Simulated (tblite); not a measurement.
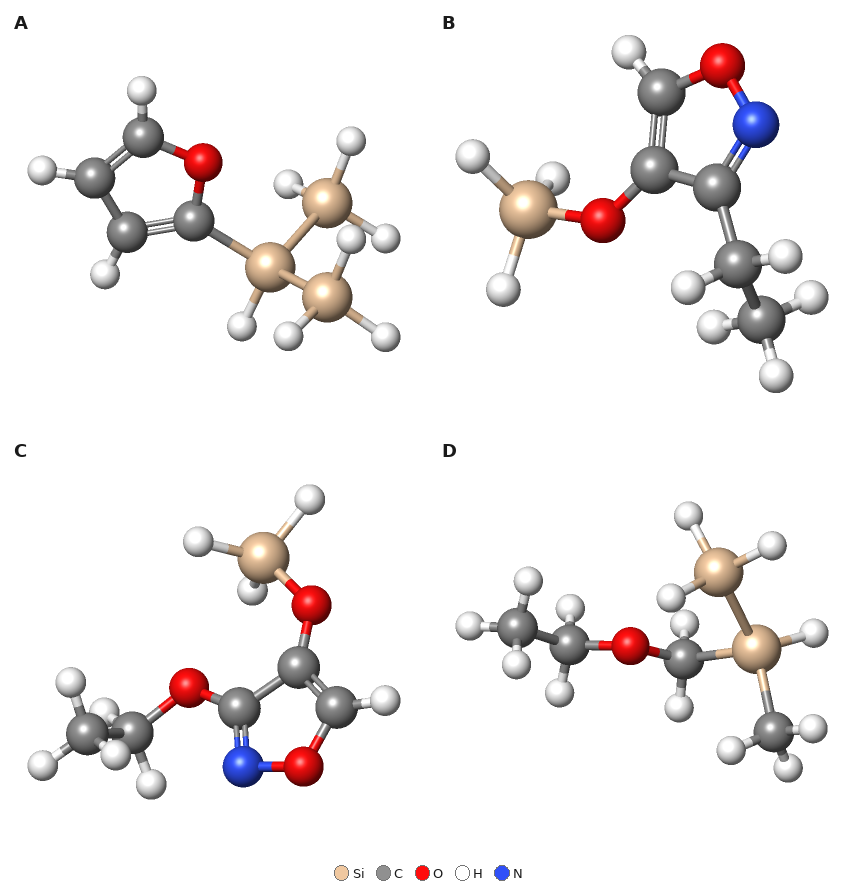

Figure made from data computed with tblite.

Match each picture to its SMILES.
(1) CCc1nocc1O[SiH3]
(2) [SiH3][SiH]([SiH3])c1ccco1
(3) CCOC[Si@H](C)[SiH3]
(4) CCOc1nocc1O[SiH3]

Answer. A is (2), B is (1), C is (4), D is (3).

Cost: 4 timed runs behind this (inputs of 18 to 21 atoms) needed 1.2 to 1.6 s of wall time each, on one thread of Arm Neoverse N1. The hosts were shared with other jobs.
